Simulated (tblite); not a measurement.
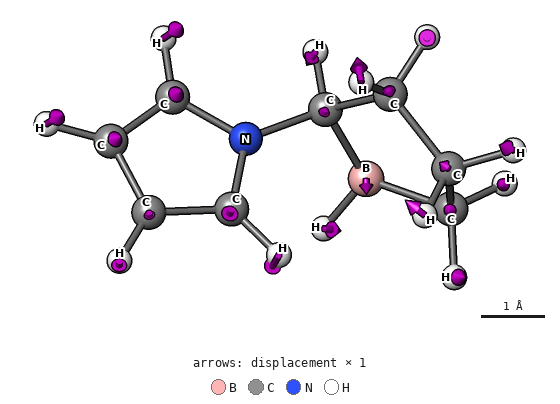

This is a relaxation of C8H12BN. The starting structure is drawn; purple arrows show the displacements, at their true length. The two geometries are superimposed by the best rigid fit.

A ball-and-stick model, seen at a tilt.

Method: GFN2-xTB geometry optimisation, gas phase in tblite. 

**Atoms of which element are displaced furthest, and by how much?**

Hydrogen: up to 0.83 Å, against 0.41 Å for carbon.

**What happened in the run?**

The largest move after the best rigid fit is that of an H atom, 0.83 Å. Largest moves by element: H 0.83 Å, C 0.41 Å, B 0.28 Å, N 0.08 Å. Among the contacts that change: C–H 1.121 → 1.090 Å, C–C 1.522 → 1.548 Å, C–N 1.468 → 1.445 Å, C–C 1.387 → 1.408 Å. Bond angles that change, for instance: C–B–H 118.7° → 127.9°, B–C–H 108.6° → 114.3°, H–C–H 110.9° → 105.5°. Groups turn about C–N by about 30°. Over 119 geometry steps the energy falls by 11.0 kcal/mol.

Run time: the GFN2-xTB geometry optimisation behind this (22 atoms in its input) took 0.79 s (wall time) on one thread of Arm Neoverse V2, with a peak memory of 0.18 GiB. The host was shared with other jobs, which can slow a run.
